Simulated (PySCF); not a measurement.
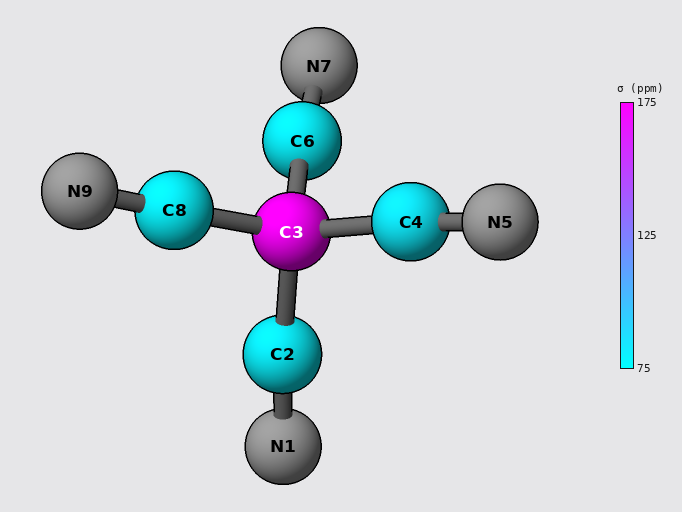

Atoms are coloured by their isotropic NMR shieldings (C only, the others grey). Geometry: a frame of a GFN2-xTB molecular-dynamics simulation, not a minimum. Properties computed with GIAO PBE0/pcSseg-1 NMR shielding, non-relativistic, gas phase (PySCF 2.14.0).

List the isotropic NMR shieldings of the C atoms.

| atom | σ (ppm) |
| --- | --- |
| C2 | 79.9 |
| C3 | 174.0 |
| C4 | 82.0 |
| C6 | 79.4 |
| C8 | 78.9 |

Cost: the PBE0/pcSseg-1 NMR shielding run behind this (9 atoms in its input) took 43 s on one thread (processor not recorded).
